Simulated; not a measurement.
# Simulated STM of Pd(100)-p(2x2)-Li, bridge site, part 3 of 3

Wanted: filled- and empty-state images of Pd(100)-p(2x2)-Li, bridge site.

Plane-wave DFT, PBE, built-in PAW (the session's first sound run).

So far, work function, upper face (eV): step 2 (relaxation) 2.62; step 3 (band densities for the images) 2.63.

## 5. The same run with other settings: scf.convergence.dr2_threshold = 1e-08

Level of this step: plane-wave DFT, PBE, built-in PAW; Tersoff-Hamann images.

Another changed input: it repeats the earlier run that gave the images with scf.convergence.dr2_threshold from 1e-09 to 1e-08; its output block differs too.

input.yaml reads:

```yaml
crystal:
  lattice:
    - [5.5012907576, 0.0, 0.0]
    - [0.0, 5.5012907576, 0.0]
    - [0.0, 0.0, 25.1850092553]
  atoms:
    - { symbol: Pd, position: [0.25, 0.25, 0.3375023576] }
    - { symbol: Pd, position: [0.25, 0.75, 0.3375023576] }
    - { symbol: Pd, position: [0.75, 0.25, 0.3375023576] }
    - { symbol: Pd, position: [0.75, 0.75, 0.3375023576] }
    - { symbol: Pd, position: [0.0, 0.0, 0.4147308383] }
    - { symbol: Pd, position: [0.0, 0.5, 0.4147308383] }
    - { symbol: Pd, position: [0.5, 0.0, 0.4147308383] }
    - { symbol: Pd, position: [0.5, 0.5, 0.4147308383] }
    - { symbol: Pd, position: [0.25, 0.2521049621, 0.4948163216] }
    - { symbol: Pd, position: [0.25, 0.7478950379, 0.4948163216] }
    - { symbol: Pd, position: [0.75, 0.2535687116, 0.4943777057] }
    - { symbol: Pd, position: [0.75, 0.7464312884, 0.4943777057] }
    - { symbol: Pd, position: [-0.0039533528, 0.0, 0.5717912721] }
    - { symbol: Pd, position: [0.001063523, 0.5, 0.5759987885] }
    - { symbol: Pd, position: [0.5039533528, 0.0, 0.5717912721] }
    - { symbol: Pd, position: [0.498936477, 0.5, 0.5759987885] }
    - { symbol: Li, position: [0.25, 0.0, 0.6505289928] }
kpoints:
  mp_grid: { grid: [12, 12, 1] }
hamiltonian:
  xc: pbe
scf:
  occupations: { method: fermi_dirac, width: 0.05 }
  convergence: { dr2_threshold: 1.0e-08 }
  n_extra_bands: 33
efield:
  axis: 3
  dipole_correction: true
  ramp_position: 0.97
  ramp_width: 0.06
output:
  band_densities: [{ e_range: [-0.7, 0] }, { e_range: [0, 0.7] }]
  write_potential: true
  write_density: true
  volumetric_format: npy
```

Launch:

```sh
$ dft run input.yaml --threads 4 --pin off --max-ram 12288MiB --backend cpu --events-out ev --progress --plain --runs-dir out
```

Numbers of over 12 decimals in the logs are rounded to 6 here.

What it wrote:

```text
[...]
Crystal: 17 atoms, lattice volume = 762.204 Å³
Basis set: ecut = 420 eV, 14841 PW (Γ)
Bands: 179, of which v1, the nominal top of the filled ones, is band 146 counted from 1 (145 counted from 0)
Symmetry: 4 space group operations
[...]
k-points: 49 of 144
[...]
SCF iter   1: F=—  HF=-111765.742786 eV  |F-HF|=—  |Δ(HF+E_count)|=         —  Δρ=8.41e-3  dr2=3.34e0  ethr=1.77e-3  p=0.401 e·Å  D=9.52e-2 V/Å  ΔV_dip=-2.40 eV  dr2_dipole=5.57e-3  V_vac-E_F(+/−)=2.41/4.81 eV  ⟨swp⟩=7.4  Hψ=36721  notcnv=0  defer=539
[...]
SCF iter  15: F=-111765.621950 eV  HF=-111765.621950 eV  |F-HF|=1.16e-10  |Δ(HF+E_count)|=   9.88e-9  Δρ=3.82e-7  dr2=2.03e-9  ethr=3.44e-12  p=0.416 e·Å  D=9.87e-2 V/Å  ΔV_dip=-2.48 eV  dr2_dipole=2.05e-12  V_vac-E_F(+/−)=2.63/5.11 eV  ⟨swp⟩=15.1  Hψ=33039  notcnv=0
SCF 1 converged in 15 iterations: F = -111765.621950 eV  dr2 = 2.03e-9
[...]
SCF converged after 15 iterations
Free energy (F): -111765.621950 eV
[...]
Internal energy: -111765.315915 eV  (E = F + TS)
E sigma→0 (E₀):  -111765.468933 eV
Entropy (-TS):   -0.306035 eV (-18.002 meV/atom)
Fermi energy:    3.565892 eV
Dipole field:    D = 0.098665 V/Å  (p = 0.415597 e·Å, saw-weighted, corrected)
Work function:   Φ+ = 2.6295 eV   Φ− = 5.1144 eV
[...]
--- Band table (eV; the first three rows and the last of 49) ---
  k-point 0: bands = [... 142 lower, 3.6665, 3.6675, 3.9318, 3.9572, 4.0191, 4.2219, 4.2257, 5.1949, ... 29 higher]
  k-point 1: bands = [... 142 lower, 3.5573, 3.6818, 3.8726, 3.8964, 4.1580, 4.1630, 4.1654, 4.7019, ... 29 higher]
  k-point 2: bands = [... 142 lower, 3.5057, 3.7051, 3.7168, 3.7330, 3.9957, 4.0002, 4.0053, 4.3563, ... 29 higher]
  k-point 48: bands = [... 142 lower, 3.0055, 3.0193, 3.0218, 3.5399, 3.5546, 3.5567, 3.5602, 4.0990, ... 29 higher]
--- Band densities, each state counted as filled ---
  window                                       electrons  max residual (eV)  cut levels
  e_range: [-0.7, 0]                           28.138889             1.2e-5           0
  e_range: [0, 0.7]                             8.666667             4.0e-4           0
```

Wall time 6.2 min (4 threads of Arm Neoverse V1, shared host); peak memory 7.4 GiB.

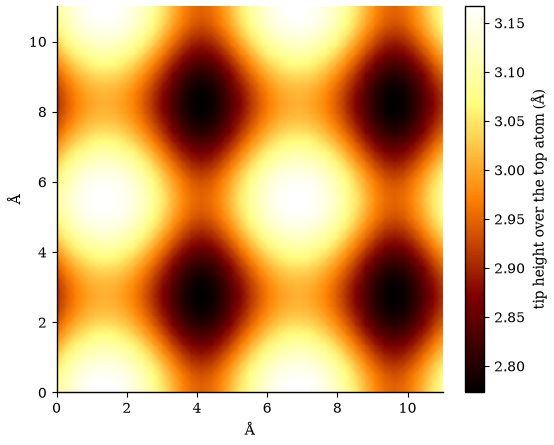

Tip height over the top atom over a1 and a2. Constant current at the density 3.842e-05 e/Å^3, sample bias -0.7 V. The cell is repeated, with its origin at the lower left corner.

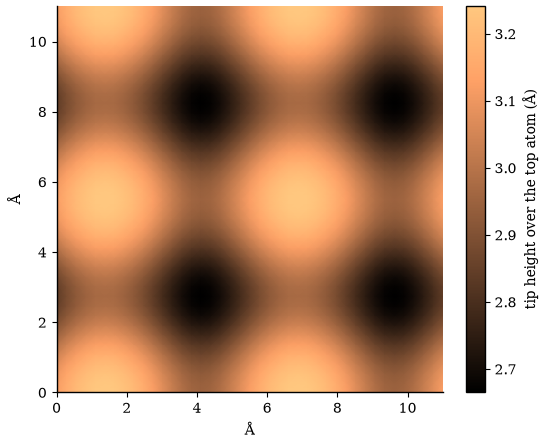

Tip height over the top atom over a1 and a2. Constant current at the density 9.023e-05 e/Å^3, sample bias +0.7 V. The cell is repeated, with its origin at the lower left corner.

```
                                    quantity  this run  earlier run  difference
              work function, upper face (eV)     2.629        2.629      2.1e-5
              work function, lower face (eV)     5.114        5.114     -1.0e-5
               dipole along the normal (e·Å)    0.4156       0.4156     -5.3e-6
              decay constant at -0.7 V (Å⁻¹)    0.8857       0.8857      4.2e-7
corrugation at -0.7 V, setpoint from 3 Å (Å)    0.3975       0.3974      7.1e-6
              decay constant at +0.7 V (Å⁻¹)    0.7705       0.7705     -1.2e-5
corrugation at +0.7 V, setpoint from 3 Å (Å)    0.5815       0.5815      4.8e-6
```

Nothing in the table moves by 0.01 in its unit (for the dipole 0.5 % and 5e-5 e·Å). The run took 15 SCF cycles against 16.

## 6. What came out

| Property | Result |
| --- | --- |
| work function | 2.63 eV |
| filled states, sample bias -0.2 V, setpoint the mean density at 3 Å | corrugation 0.46 Å, highest over Li |
| filled states, sample bias -0.2 V, setpoint the mean density at 4.5 Å | corrugation 0.25 Å, highest over Li |
| filled states, sample bias -0.7 V, setpoint the mean density at 3 Å | corrugation 0.40 Å, highest over Li |
| filled states, sample bias -0.7 V, setpoint the mean density at 4.5 Å | corrugation 0.22 Å, highest over Li |
| filled states, sample bias -1.5 V, setpoint the mean density at 3 Å | corrugation 0.38 Å, highest over Li |
| filled states, sample bias -1.5 V, setpoint the mean density at 4.5 Å | corrugation 0.22 Å, highest over Li |
| empty states, sample bias +0.2 V, setpoint the mean density at 3 Å | corrugation 0.49 Å, highest over Li |
| empty states, sample bias +0.2 V, setpoint the mean density at 4.5 Å | corrugation 0.29 Å, highest over Li |
| empty states, sample bias +0.7 V, setpoint the mean density at 3 Å | corrugation 0.58 Å, highest over Li |
| empty states, sample bias +0.7 V, setpoint the mean density at 4.5 Å | corrugation 0.30 Å, highest over Li |
| empty states, sample bias +1.5 V, setpoint the mean density at 3 Å | corrugation 0.85 Å, highest over Li |
| empty states, sample bias +1.5 V, setpoint the mean density at 4.5 Å | corrugation 0.39 Å, highest over Li |

What this shows: The bright spots lie over Li in the filled states and over Li in the empty states, with corrugations from 0.22 to 0.85 Å. Between 3 and 5 Å the density falls as exp(−2κz) with κ from 0.64 to 0.93 Å⁻¹, so the current drops by a factor of 3.6 to 6.5 per ångström. The Tersoff-Hamann model takes an s-wave tip and leaves out forces between tip and sample. The in-plane cell was held at the value typed in, not relaxed. Spin-orbit coupling is left out, which matters for the bands of elements this heavy.

[Logs are printed without paths, hosts, clocks, repeated set-up lines and the standing remarks that a program may print on its own settings, such as how far it seeks lower states.]

[Hosts, paths, dates, database ids (printed as entryN), source tags and the programs' standing remarks are cut or masked in the printed files.]
